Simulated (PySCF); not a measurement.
**C₅H₅F₃Hf (SMILES [F][Hf+]1234([F])([F])<-[cH]5[cH]->1[cH]->2[cH-]->3[cH]->45): density, localisation and related maps**

```yaml
atoms:
  - { symbol: Hf, position_ang: [0.0972, -0.0147, -1.4051] }
  - { symbol: C, position_ang: [-1.2563, -0.0885, 0.7135] }
  - { symbol: C, position_ang: [-0.5142, 1.1182, 0.7611] }
  - { symbol: C, position_ang: [0.8583, 0.7835, 0.8570] }
  - { symbol: C, position_ang: [0.9651, -0.6310, 0.8758] }
  - { symbol: C, position_ang: [-0.3412, -1.1692, 0.7891] }
  - { symbol: H, position_ang: [-2.3398, -0.1726, 0.6239] }
  - { symbol: H, position_ang: [-0.9260, 2.1255, 0.7074] }
  - { symbol: H, position_ang: [1.6902, 1.4872, 0.8933] }
  - { symbol: H, position_ang: [1.8933, -1.2000, 0.9285] }
  - { symbol: H, position_ang: [-0.5997, -2.2274, 0.7638] }
  - { symbol: F, position_ang: [1.9159, -0.0157, -2.0187] }
  - { symbol: F, position_ang: [-0.7336, 1.5071, -2.2306] }
  - { symbol: F, position_ang: [-0.7288, -1.5463, -2.2158] }
```

Geometry: PBE0-D3(BJ)/def2-SVP; core potentials replace the inner electrons of Hf.

Computed with PySCF, PBE0/def2-SVPD, SCF density, gas phase, scalar-relativistic core potentials on the heavy atoms.

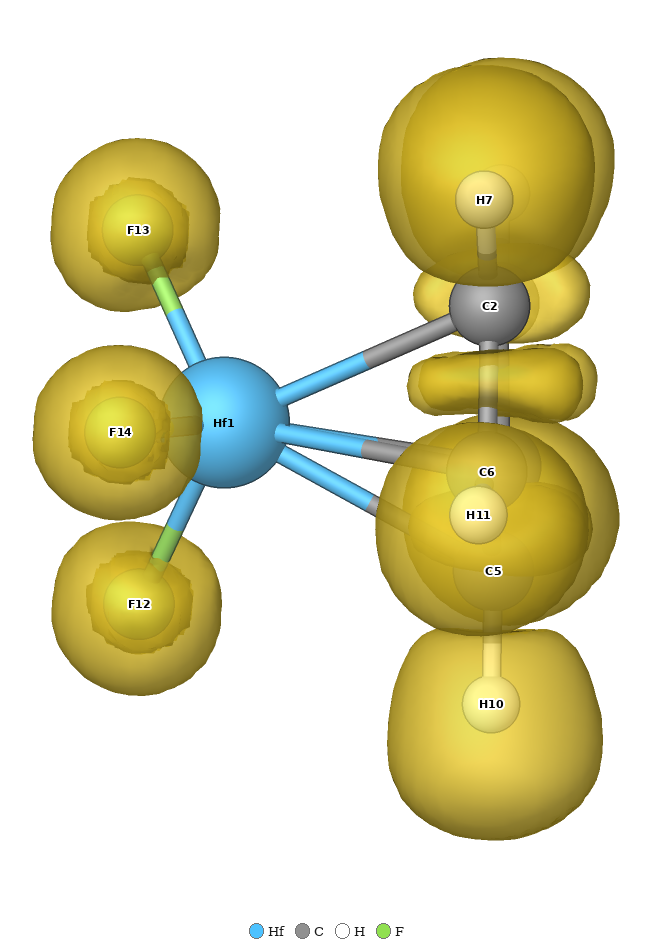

Figure 1. Isosurface of the electron localisation function at 0.8 (yellow), seen at an oblique angle. Only the valence region is drawn (cores and ρ < 0.01 e/Å³ removed).

Question: What do the ELF domains correspond to?

Answer: The surface consists of five regions between bonded C–C atoms (shared pairs), five regions around hydrogen nuclei and three regions wrapped around F (the valence shell of each). Profiles from the grid: C–C (1.42 Å): the ELF peaks at about 0.95 between the atoms; localised, covalent bonding. Hf–F (1.92 Å): the ELF peaks at about 0.85 in the valence shell of F, 0.5 Å from its nucleus, and drops to about 0.20 between the two atoms.

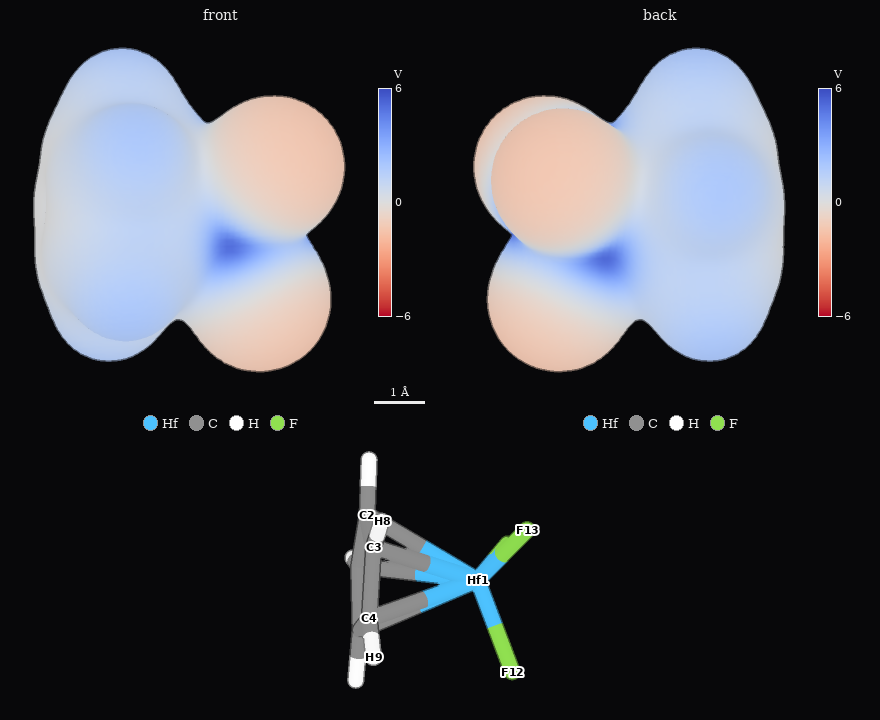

Figure 2. The molecular electrostatic potential painted on the density surface at 0.004 e/bohr³, seen from the front and from behind; the colour scale runs from red (negative) to blue (positive). The bare structure is drawn below in the same view.

Question: Which sites attract a positive test charge, and which a negative one?

Answer: A positive charge is drawn to the negative regions and a negative charge to the positive ones. The most negative region (about −1.3 V) lies over F12, F13 and F14, the most positive (about +4.9 V) over Hf1.

Question: What dipole moment does the calculation give?

Answer: Its dipole moment is 3.48 D.

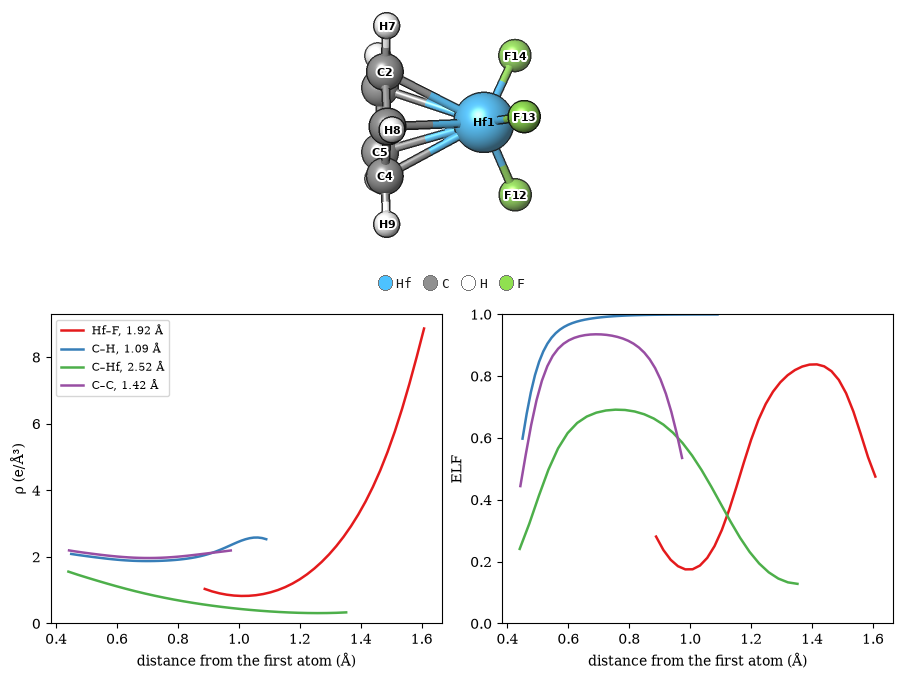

Figure 3. Electron density and ELF along straight lines between neighbouring atoms. The curves leave out the atomic cores. The structure is drawn too.

Question: Compare the contacts.

Answer: Hf–F (1.92 Å): ρ is about 0.87 e/Å³ halfway; the ELF peaks at about 0.85 in the valence shell of F, 0.5 Å from its nucleus, and drops to about 0.20 between the two atoms.
C–H (1.09 Å): ρ is about 2 e/Å³ halfway; the ELF climbs to about 1 towards the hydrogen, as it does in any bond to H (a covalent bond by its length).
C–Hf (2.52 Å): ρ is about 0.31 e/Å³ halfway; the ELF peaks at about 0.70 in the valence shell of C, 0.8 Å from its nucleus, and is about 0.15 at the midpoint.
C–C (1.42 Å): ρ at the midpoint is about 2 e/Å³; the ELF peaks at about 0.95 between the atoms, as expected for a covalent bond.

Run time: the TDDFT PBE0/def2-SVPD run behind this (14 atoms in its input) took 2.9 min of wall time on one thread of Arm Neoverse V1, with a peak memory of 1.2 GiB. The host was shared with other jobs, which can slow a run.
